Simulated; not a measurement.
# Sc on Mg(0001): change of the work function, part 2 of 6

How does Sc on the hcp site change the work function of Mg(0001) as the layer fills?

Plane-wave DFT, PBE, built-in PAW.

So far, work function, upper face (eV): step 2 (the clean slab) 3.74.

## (3) The covered slab, k-mesh 4×4×1, coverage 0.111 ML

System of this step: Sc/Mg(0001). The cell holds 37 atoms: 36 Mg and 1 Sc. Its edges and angles: a = 9.630 Å, b = 9.630 Å, c = 28.491 Å, α = 90.0°, β = 90.0°, γ = 60.0°. Vacuum lies along c.

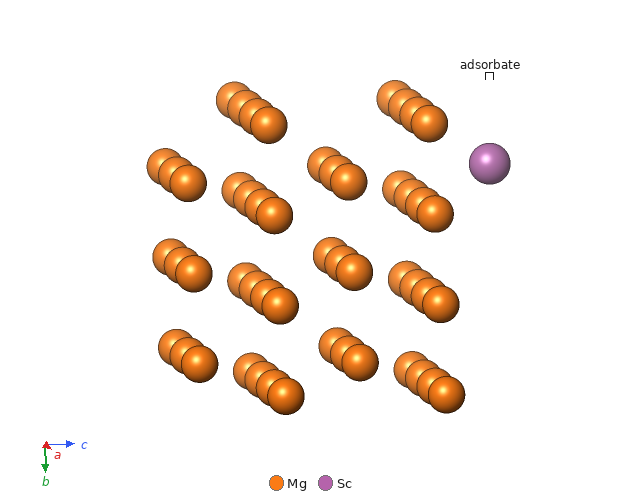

The cell of this step (magnesium orange, scandium purple). Some periodic images of atoms are drawn too.

The clean slab as it ended is repeated in the plane and the adsorbate is set on one face; the cell's size fixes the coverage, and the k-mesh shrinks with it to keep the sampling density about even. Adsorbate and upper layers relax, since the dipole depends on the height.

input.yaml reads:

```yaml
crystal:
  lattice:
    - [9.6299999999, 0.0, 0.0]
    - [4.815, 8.3398246384, 0.0]
    - [0.0, 0.0, 28.4909916759]
  atoms:
    - { symbol: Mg, position: [0.2222222222, 0.2222222222, 0.3158893205] }
    - { symbol: Mg, position: [0.0, 0.0, 0.4073750795] }
    - { symbol: Mg, position: [0.2222222222, 0.2222222222, 0.4980789595] }
    - { symbol: Mg, position: [0.0, 0.0, 0.589742572] }
    - { symbol: Mg, position: [0.2222222222, 0.5555555556, 0.3158893205] }
    - { symbol: Mg, position: [0.0, 0.3333333333, 0.4073750795] }
    - { symbol: Mg, position: [0.2222222222, 0.5555555556, 0.4980789595] }
    - { symbol: Mg, position: [0.0, 0.3333333333, 0.589742572] }
    - { symbol: Mg, position: [0.2222222222, 0.8888888889, 0.3158893205] }
    - { symbol: Mg, position: [0.0, 0.6666666667, 0.4073750795] }
    - { symbol: Mg, position: [0.2222222222, 0.8888888889, 0.4980789595] }
    - { symbol: Mg, position: [0.0, 0.6666666667, 0.589742572] }
    - { symbol: Mg, position: [0.5555555556, 0.2222222222, 0.3158893205] }
    - { symbol: Mg, position: [0.3333333333, 0.0, 0.4073750795] }
    - { symbol: Mg, position: [0.5555555556, 0.2222222222, 0.4980789595] }
    - { symbol: Mg, position: [0.3333333333, 0.0, 0.589742572] }
    - { symbol: Mg, position: [0.5555555556, 0.5555555556, 0.3158893205] }
    - { symbol: Mg, position: [0.3333333333, 0.3333333333, 0.4073750795] }
    - { symbol: Mg, position: [0.5555555556, 0.5555555556, 0.4980789595] }
    - { symbol: Mg, position: [0.3333333333, 0.3333333333, 0.589742572] }
    - { symbol: Mg, position: [0.5555555556, 0.8888888889, 0.3158893205] }
    - { symbol: Mg, position: [0.3333333333, 0.6666666667, 0.4073750795] }
    - { symbol: Mg, position: [0.5555555556, 0.8888888889, 0.4980789595] }
    - { symbol: Mg, position: [0.3333333333, 0.6666666667, 0.589742572] }
    - { symbol: Mg, position: [0.8888888889, 0.2222222222, 0.3158893205] }
    - { symbol: Mg, position: [0.6666666667, 0.0, 0.4073750795] }
    - { symbol: Mg, position: [0.8888888889, 0.2222222222, 0.4980789595] }
    - { symbol: Mg, position: [0.6666666667, 0.0, 0.589742572] }
    - { symbol: Mg, position: [0.8888888889, 0.5555555556, 0.3158893205] }
    - { symbol: Mg, position: [0.6666666667, 0.3333333333, 0.4073750795] }
    - { symbol: Mg, position: [0.8888888889, 0.5555555556, 0.4980789595] }
    - { symbol: Mg, position: [0.6666666667, 0.3333333333, 0.589742572] }
    - { symbol: Mg, position: [0.8888888889, 0.8888888889, 0.3158893205] }
    - { symbol: Mg, position: [0.6666666667, 0.6666666667, 0.4073750795] }
    - { symbol: Mg, position: [0.8888888889, 0.8888888889, 0.4980789595] }
    - { symbol: Mg, position: [0.6666666667, 0.6666666667, 0.589742572] }
    - { symbol: Sc, position: [0.2222222222, 0.2222222222, 0.6841106795] }
kpoints:
  mp_grid: { grid: [4, 4, 1] }
hamiltonian:
  xc: pbe
scf:
  occupations: { method: fermi_dirac, width: 0.1 }
  convergence: { dr2_threshold: 1.0e-08 }
efield:
  axis: 3
  dipole_correction: true
  ramp_position: 0.97
  ramp_width: 0.06
relax:
  f_tol: 0.02
  max_steps: 60
  constraints:
    - { sites: [0, 1, 4, 5, 8, 9, 12, 13, 16, 17, 20, 21, 24, 25, 28, 29, 32, 33] }
output:
  bader: true
  write_potential: true
  write_density: true
  volumetric_format: npy
```

Command:

```
dft run input.yaml --threads 4 --pin off --max-ram 12288MiB --backend cpu --events-out ev --progress --plain --runs-dir out
```

Numbers of over 12 decimals in the logs are rounded to 6 here.

Log:

```text
[...]
Crystal: 37 atoms, lattice volume = 2288.183 Å³
Basis set: ecut = 420 eV, 44705 PW (Γ), exchange–correlation on 144×144×384 points (8 copies of the dense FFT grid, shifted against one another)
Bands: 223, of which v1, the nominal top of the filled ones, is band 186 counted from 1 (185 counted from 0)
Symmetry: 6 space group operations
[...]
k-points: 4 of 16 (time reversal used)
[...]
SCF iter   1: F=—  HF=-71385.015733 eV  |F-HF|=—  |Δ(HF+E_count)|=         —  Δρ=3.60e-3  dr2=3.39e0  ethr=1.77e-3  p=0.237 e·Å  D=1.88e-2 V/Å  ΔV_dip=-0.53 eV  dr2_dipole=1.29e0  V_vac-E_F(+/−)=3.20/3.73 eV  ⟨swp⟩=16.2  Hψ=5323  notcnv=0  defer=6
[...]
SCF iter   9: F=-71384.946121 eV  HF=-71384.946121 eV  |F-HF|=6.33e-9  |Δ(HF+E_count)|=   5.26e-8  Δρ=3.55e-7  dr2=9.45e-9  ethr=2.70e-12  p=0.306 e·Å  D=2.42e-2 V/Å  ΔV_dip=-0.69 eV  dr2_dipole=1.18e-9  V_vac-E_F(+/−)=3.06/3.75 eV  ⟨swp⟩=10.0  Hψ=5123  notcnv=0
SCF 1 converged in 9 iterations: F = -71384.946121 eV  dr2 = 9.45e-9
[...]
relax step   1: F+E_penalty+E_count = -71384.94612118 eV  Δ(F+E_penalty+E_count) = +0.000e0 eV  max|allowed force component| = 9.913e-1 eV/Å  Δτ_max = 0.0000 Å  (9 SCF iters, accepted)
[...]
SCF iter   9: F=-71385.116083 eV  HF=-71385.116083 eV  |F-HF|=2.33e-10  |Δ(HF+E_count)|=   3.51e-8  Δρ=2.01e-7  dr2=1.68e-9  ethr=2.70e-12  p=0.329 e·Å  D=2.60e-2 V/Å  ΔV_dip=-0.74 eV  dr2_dipole=1.04e-10  V_vac-E_F(+/−)=3.00/3.74 eV  ⟨swp⟩=8.8  Hψ=4578  notcnv=0
SCF 2 converged in 9 iterations: F = -71385.116083 eV  dr2 = 1.68e-9
[...]
relax step   2: F+E_penalty+E_count = -71385.11608318 eV  Δ(F+E_penalty+E_count) = -1.700e-1 eV  max|allowed force component| = 6.869e-1 eV/Å  Δτ_max = 0.1949 Å  (9 SCF iters, accepted)
SCF iter   1: F=—  HF=-71385.224932 eV  |F-HF|=—  |Δ(HF+E_count)|=         —  Δρ=2.16e-3  dr2=1.91e-1  ethr=2.60e-4  p=0.329 e·Å  D=2.60e-2 V/Å  ΔV_dip=-0.74 eV  dr2_dipole=1.09e-2  V_vac-E_F(+/−)=3.01/3.75 eV  ⟨swp⟩=5.0  Hψ=1700  notcnv=0
[...]
SCF iter   9: F=-71385.202183 eV  HF=-71385.202183 eV  |F-HF|=1.00e-8  |Δ(HF+E_count)|=   1.27e-8  Δρ=3.63e-7  dr2=8.99e-9  ethr=2.70e-12  p=0.344 e·Å  D=2.72e-2 V/Å  ΔV_dip=-0.78 eV  dr2_dipole=7.69e-10  V_vac-E_F(+/−)=2.97/3.74 eV  ⟨swp⟩=7.0  Hψ=5175  notcnv=0
SCF 3 converged in 9 iterations: F = -71385.202183 eV  dr2 = 8.99e-9
relax step   3: F+E_penalty+E_count = -71385.20218267 eV  Δ(F+E_penalty+E_count) = -8.610e-2 eV  max|allowed force component| = 9.188e-2 eV/Å  Δτ_max = 0.1947 Å  (9 SCF iters, accepted)
[...]
relax step   4: F+E_penalty+E_count = -71385.23119968 eV  Δ(F+E_penalty+E_count) = -2.902e-2 eV  max|allowed force component| = 4.957e-2 eV/Å  Δτ_max = 0.1660 Å  (9 SCF iters, accepted)
SCF iter   1: F=—  HF=-71385.234370 eV  |F-HF|=—  |Δ(HF+E_count)|=         —  Δρ=4.07e-4  dr2=2.47e-2  ethr=1.48e-4  p=0.340 e·Å  D=2.69e-2 V/Å  ΔV_dip=-0.77 eV  dr2_dipole=2.59e-4  V_vac-E_F(+/−)=2.98/3.74 eV  ⟨swp⟩=3.0  Hψ=1477  notcnv=0  defer=2
[...]
SCF iter   8: F=-71385.234018 eV  HF=-71385.234018 eV  |F-HF|=3.71e-9  |Δ(HF+E_count)|=   3.02e-8  Δρ=2.06e-7  dr2=1.93e-9  ethr=2.70e-12  p=0.339 e·Å  D=2.68e-2 V/Å  ΔV_dip=-0.76 eV  dr2_dipole=3.43e-10  V_vac-E_F(+/−)=2.98/3.74 eV  ⟨swp⟩=8.8  Hψ=4485  notcnv=0
SCF 5 converged in 8 iterations: F = -71385.234018 eV  dr2 = 1.93e-9
relax step   5: F+E_penalty+E_count = -71385.23401752 eV  Δ(F+E_penalty+E_count) = -2.818e-3 eV  max|allowed force component| = 8.964e-3 eV/Å  Δτ_max = 0.0282 Å  (8 SCF iters, accepted)
NSCF: frozen V_eff on 4 k-points
[...]
SCF converged after 8 iterations
Free energy (F): -71385.234018 eV
[...]
Internal energy: -71384.517342 eV  (E = F + TS)
E sigma→0 (E₀):  -71384.875680 eV
Entropy (-TS):   -0.716675 eV (-19.370 meV/atom)
Fermi energy:    0.087262 eV
Dipole field:    D = 0.026851 V/Å  (p = 0.339545 e·Å, saw-weighted, corrected)
Work function:   Φ+ = 2.9780 eV   Φ− = 3.7430 eV
[...]
--- Forces (eV/Å), atoms counted from 1 ---
  atom   1  Mg    -0.00000000     0.00000000    -0.03960250
  atom   2  Mg    -0.04370830    -0.02523500     0.03418745
  atom   3  Mg     0.00000000    -0.00000000     0.00114247
  atom   4  Mg     0.00233993     0.00135096     0.00149558
  atom   5  Mg    -0.00047239     0.00087429    -0.02953357
  atom   6  Mg    -0.01950850     0.01126324     0.02445476
  atom   7  Mg     0.00307723    -0.00857429     0.00566264
  atom   8  Mg     0.00234658    -0.00135480    -0.00242287
  atom   9  Mg    -0.00099335    -0.00002805    -0.02953357
  atom  10  Mg     0.00000000     0.05047000     0.03418745
  atom  11  Mg     0.00896416     0.00162219     0.00566264
  atom  12  Mg    -0.00000000    -0.00270192     0.00149558
  atom  13  Mg     0.00052097    -0.00084625    -0.02953357
  atom  14  Mg    -0.00000000    -0.02252648     0.02445476
  atom  15  Mg    -0.00588694     0.00695210     0.00566264
  atom  16  Mg     0.00000000     0.00270960    -0.00242287
  atom  17  Mg    -0.00000000     0.00000000    -0.00872188
  atom  18  Mg     0.01950850     0.01126324     0.02445476
  atom  19  Mg     0.00000000    -0.00000000     0.00039494
  atom  20  Mg    -0.00234658    -0.00135480    -0.00242287
  atom  21  Mg     0.00099335    -0.00002805    -0.02953357
  atom  22  Mg     0.02087194    -0.01205042     0.01497527
  atom  23  Mg    -0.00896416     0.00162219     0.00566264
  atom  24  Mg    -0.00265450     0.00153257    -0.00394530
  atom  25  Mg    -0.00052097    -0.00084625    -0.02953357
  atom  26  Mg     0.04370830    -0.02523500     0.03418745
  atom  27  Mg     0.00588694     0.00695210     0.00566264
  atom  28  Mg    -0.00233993     0.00135096     0.00149558
  atom  29  Mg     0.00047239     0.00087429    -0.02953357
  atom  30  Mg     0.00000000     0.02410084     0.01497527
  atom  31  Mg    -0.00307723    -0.00857429     0.00566264
  atom  32  Mg    -0.00000000    -0.00306515    -0.00394530
  atom  33  Mg     0.00000000    -0.00000000    -0.01072660
  atom  34  Mg    -0.02087194    -0.01205042     0.01497527
  atom  35  Mg    -0.00000000     0.00000000     0.00227143
  atom  36  Mg     0.00265450     0.00153257    -0.00394530
  atom  37  Sc     0.00000000    -0.00000000    -0.00777155
  max |Σ_I F_I| component: 4.61e-6 eV/Å
--- Band table (eV) ---
  k-point 0: bands = [... 182 lower, -0.2188, 0.1852, 0.2952, 0.2952, 0.3339, 0.3838, 0.3838, 0.4238, ... 33 higher]
  k-point 1: bands = [... 182 lower, -0.0997, -0.0543, 0.0676, 0.1069, 0.3223, 0.3258, 0.4095, 0.5188, ... 33 higher]
  k-point 2: bands = [... 182 lower, 0.0554, 0.1063, 0.1295, 0.1682, 0.2121, 0.2152, 0.2316, 0.3158, ... 33 higher]
  k-point 3: bands = [... 182 lower, -0.3828, -0.3492, -0.2780, -0.1245, -0.0080, 0.0749, 0.3664, 0.3965, ... 33 higher]
--- Relaxed structure (5 steps of the walk, 5 accepted, 0 SCFs on fresh bases) ---
  F+E_penalty+E_count = -71385.23401752 eV   max|allowed force component| = 8.964e-3 eV/Å
  atoms:
    - { symbol: Mg, position: [0.222222, 0.222222, 0.315889] }
    - { symbol: Mg, position: [-1.1111125783211256e-11, -1.111112578321126e-11, 0.407375] }
    - { symbol: Mg, position: [0.222222, 0.222222, 0.497134] }
    - { symbol: Mg, position: [0.00302677, 0.00302677, 0.595291] }
    - { symbol: Mg, position: [0.222222, 0.555556, 0.315889] }
    - { symbol: Mg, position: [2.2222224060897133e-11, 0.333333, 0.407375] }
    - { symbol: Mg, position: [0.219967, 0.559113, 0.498048] }
    - { symbol: Mg, position: [-0.00725168, 0.336959, 0.585579] }
    - { symbol: Mg, position: [0.222222, 0.888889, 0.315889] }
    - { symbol: Mg, position: [-1.1111167541599798e-11, 0.666667, 0.407375] }
    - { symbol: Mg, position: [0.219967, 0.887587, 0.498048] }
    - { symbol: Mg, position: [0.00302677, 0.660613, 0.595291] }
    - { symbol: Mg, position: [0.555556, 0.222222, 0.315889] }
    - { symbol: Mg, position: [0.333333, 2.2222210308134434e-11, 0.407375] }
    - { symbol: Mg, position: [0.559113, 0.219967, 0.498048] }
    - { symbol: Mg, position: [0.336959, -0.00725168, 0.585579] }
    - { symbol: Mg, position: [0.555556, 0.555556, 0.315889] }
    - { symbol: Mg, position: [0.333333, 0.333333, 0.407375] }
    - { symbol: Mg, position: [0.555556, 0.555556, 0.499270] }
    - { symbol: Mg, position: [0.336959, 0.336959, 0.585579] }
    - { symbol: Mg, position: [0.555556, 0.888889, 0.315889] }
    - { symbol: Mg, position: [0.333333, 0.666667, 0.407375] }
    - { symbol: Mg, position: [0.559113, 0.887587, 0.498048] }
    - { symbol: Mg, position: [0.332690, 0.666988, 0.591395] }
    - { symbol: Mg, position: [0.888889, 0.222222, 0.315889] }
    - { symbol: Mg, position: [0.666667, -1.111112578321126e-11, 0.407375] }
    - { symbol: Mg, position: [0.887587, 0.219967, 0.498048] }
    - { symbol: Mg, position: [0.660613, 0.00302677, 0.595291] }
    - { symbol: Mg, position: [0.888889, 0.555556, 0.315889] }
    - { symbol: Mg, position: [0.666667, 0.333333, 0.407375] }
    - { symbol: Mg, position: [0.887587, 0.559113, 0.498048] }
    - { symbol: Mg, position: [0.666988, 0.332690, 0.591395] }
    - { symbol: Mg, position: [0.888889, 0.888889, 0.315889] }
    - { symbol: Mg, position: [0.666667, 0.666667, 0.407375] }
    - { symbol: Mg, position: [0.888889, 0.888889, 0.501334] }
    - { symbol: Mg, position: [0.666988, 0.666988, 0.591395] }
    - { symbol: Sc, position: [0.222222, 0.222222, 0.665389] }
--- Bader charges: 37 sites ---
  site symbol  charge [e]  shift [e]
     0     Mg      0.0424     0.0000
     1     Mg     -0.0162     0.0000
     2     Mg     -0.0554     0.0000
     3     Mg      0.1463     0.0000
     4     Mg      0.0289     0.0000
     5     Mg     -0.0220     0.0000
     6     Mg     -0.0495     0.0000
     7     Mg      0.1186     0.0000
     8     Mg      0.0288     0.0000
     9     Mg     -0.0162     0.0000
    10     Mg     -0.0495     0.0000
    11     Mg      0.1463     0.0000
    12     Mg      0.0288     0.0000
    13     Mg     -0.0220     0.0000
    14     Mg     -0.0495     0.0000
    15     Mg      0.1186     0.0000
    16     Mg      0.0424     0.0000
    17     Mg     -0.0220     0.0000
    18     Mg      0.1378     0.0000
    19     Mg      0.1186     0.0000
    20     Mg      0.0289     0.0000
    21     Mg     -0.0205     0.0000
    22     Mg     -0.0495     0.0000
    23     Mg     -0.0425     0.0000
    24     Mg      0.0289     0.0000
    25     Mg     -0.0162     0.0000
    26     Mg     -0.0495     0.0000
    27     Mg      0.1463     0.0000
    28     Mg      0.0288     0.0000
    29     Mg     -0.0205     0.0000
    30     Mg     -0.0495     0.0000
    31     Mg     -0.0425     0.0000
    32     Mg      0.0482     0.0000
    33     Mg     -0.0205     0.0000
    34     Mg     -0.0304     0.0000
    35     Mg     -0.0425     0.0000
    36     Sc     -0.5518     0.0001
  estimated error of the sums over rays = 3.5e-4 e
```

The job ended after 5.7 min (4 threads of Arm Neoverse V2, shared host; peak memory 8.2 GiB).

Relaxation path:

```csv
step,energy less that of the first step (eV),largest force component (eV/Å)
1,0.0000,0.9913
2,-0.1700,0.6869
3,-0.2561,0.0919
4,-0.2851,0.0496
5,-0.2879,0.0090
```

Forces are held to the 6 operations that the run works with; a distortion that breaks them can't arise in this run.

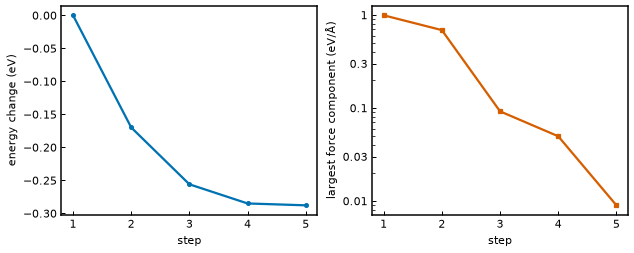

Energy and largest force along the relaxation.

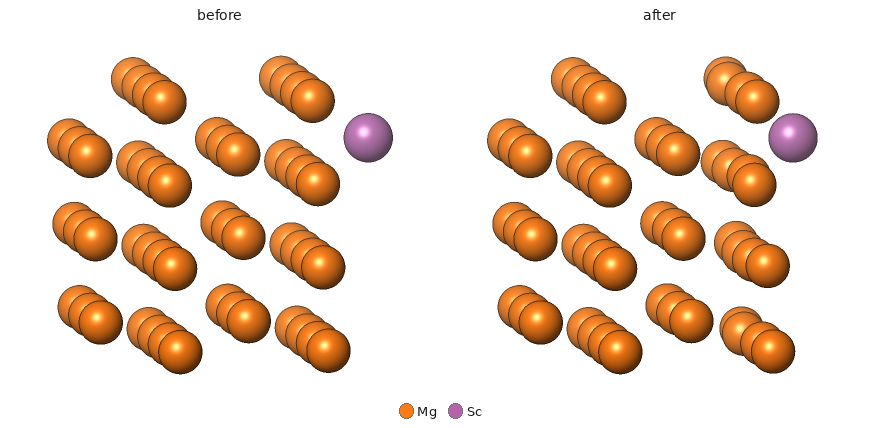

Before and after, at one scale.

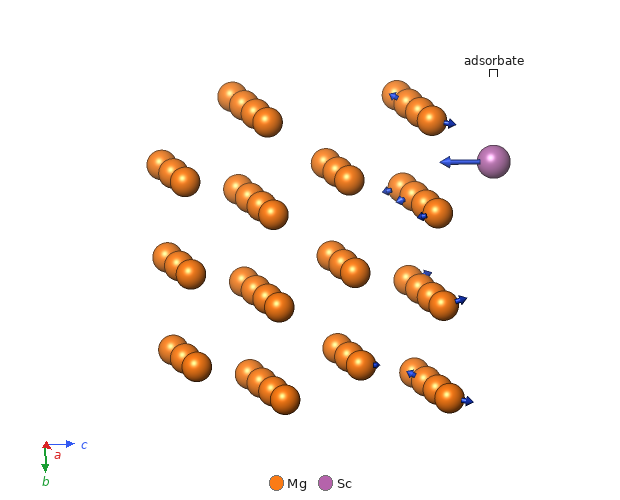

Displacements in the relaxation, exaggerated; the longest in the cell stands for 0.53 Å. Some periodic images of atoms are drawn too.

The atoms that moved most (Å):

```csv
atom,dx,dy,dz,length
Sc37,0.000,0.000,-0.533,0.533
Mg28,-0.044,0.025,0.158,0.166
Mg12,0.000,-0.050,0.158,0.166
Mg4,0.044,0.025,0.158,0.166
Mg16,0.000,-0.060,-0.119,0.133
Mg8,-0.052,0.030,-0.119,0.133
Mg20,0.052,0.030,-0.119,0.133
Mg35,0.000,0.000,0.093,0.093
```

Final coordinates:

```xyz
37
Lattice="9.6300 0.0000 0.0000 4.8150 8.3398 0.0000 0.0000 0.0000 28.4910" Properties=species:S:1:pos:R:3
Mg    3.2100    1.8533    9.0000
Mg    0.0000    0.0000   11.6065
Mg    3.2100    1.8533   14.1639
Mg    0.0437    0.0252   16.9604
Mg    4.8150    4.6332    9.0000
Mg    1.6050    2.7799   11.6065
Mg    4.8104    4.6629   14.1899
Mg    1.5526    2.8102   16.6837
Mg    6.4200    7.4132    9.0000
Mg    3.2100    5.5599   11.6065
Mg    6.3920    7.4023   14.1899
Mg    3.2100    5.5094   16.9604
Mg    6.4200    1.8533    9.0000
Mg    3.2100    0.0000   11.6065
Mg    6.4434    1.8345   14.1899
Mg    3.2100   -0.0605   16.6837
Mg    8.0250    4.6332    9.0000
Mg    4.8150    2.7799   11.6065
Mg    8.0250    4.6332   14.2247
Mg    4.8674    2.8102   16.6837
Mg    9.6300    7.4132    9.0000
Mg    6.4200    5.5599   11.6065
Mg    9.6580    7.4023   14.1899
Mg    6.4154    5.5626   16.8494
Mg    9.6300    1.8533    9.0000
Mg    6.4200    0.0000   11.6065
Mg    9.6066    1.8345   14.1899
Mg    6.3763    0.0252   16.9604
Mg   11.2350    4.6332    9.0000
Mg    8.0250    2.7799   11.6065
Mg   11.2396    4.6629   14.1899
Mg    8.0250    2.7746   16.8494
Mg   12.8400    7.4132    9.0000
Mg    9.6300    5.5599   11.6065
Mg   12.8400    7.4132   14.2835
Mg    9.6346    5.5626   16.8494
Sc    3.2100    1.8533   18.9576
```

Numbers from this step:

```
energy at zero smearing        : -71384.8757 eV
work function, upper face      : 2.978 eV
work function, lower face      : 3.743 eV
dipole along the normal        : 0.3395 e·Å
step between the vacuum levels : -0.7650 eV
```

Running mean over 2.60652 Å of the planar mean; the ramp of the sawtooth is left out. Electron's electrostatic potential energy less the Fermi level against z:

```csv
z (Å),electron's electrostatic potential energy less the Fermi level (eV)
4,3.74
6,3.60
8,-2.11
10,-4.04
12,-4.02
14,-4.02
16,-3.92
18,-1.99
20,2.26
22,2.95
24,2.98
```

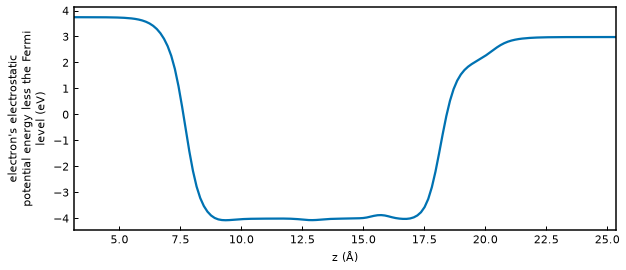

Electron's electrostatic potential energy less the Fermi level against z.

The relaxation took 5 steps and lowered the energy by 0.29 eV; the largest force on the free atoms ends at 0.0090 eV/Å.

The covered face has 2.98 eV, -0.76 eV against the clean one; the bare back face has moved by +0.00 eV, a measure of how thin the slab is.

(Part 2 of 6 ends here.)

[Logs are printed without paths, hosts, clocks, repeated set-up lines and the standing remarks that a program may print on its own settings, such as how far it seeks lower states.]

[Hosts, paths, dates, database ids (printed as entryN), source tags and the programs' standing remarks are cut or masked in the printed files.]

[Maps of the electrostatic potential energy from the program leave out the sawtooth potential of an applied field or a dipole correction, so their vacuum need not be flat; planar profiles and work functions include it.]
